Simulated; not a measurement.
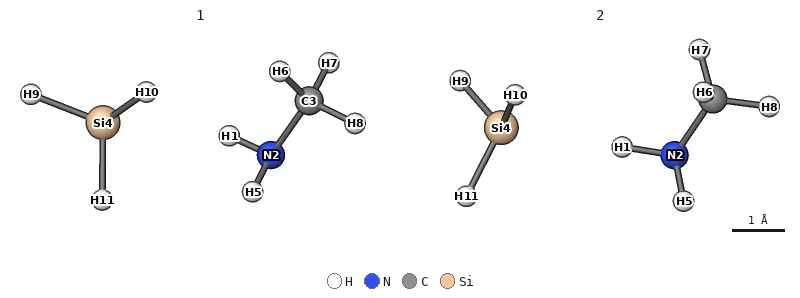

Two geometries of CH8NSi (multiplicity 2), drawn at one scale. One is the start of a relaxation, the other its converged end. A ball-and-stick model, seen at a tilt.

Computed with UKS B3LYP/def2-SVP. Set-up: collinear spin; force threshold 0.03 eV/Å; at most 50 steps.

### Which one is relaxed?

Structure 1 is the relaxed one. The run was meant to prepare an end point of a later path (reaction) calculation, from a guessed geometry; whether the relaxed structure still is that end point isn't judged here. The atom that moves furthest after the best rigid fit is H9 (0.98 Å). Largest moves by element: H 0.98 Å, Si 0.20 Å, C 0.11 Å, N 0.07 Å. Over 19 accepted moves (21 points after the start) the energy falls by 1.04 kcal/mol. Largest force component: 0.14 eV/Å at the start, 0.019 eV/Å at the end. The line search rejected the trial steps at points 4, 9 of the run, counted from 0. Cost: 51 s on 2 threads of Arm Neoverse V1 (shared host), peak memory 0.2 GiB.

Limits of the set-up: the start holds two separate molecules, 2.7 Å apart at their closest, whose relative position is a soft coordinate and is computed without a dispersion correction.
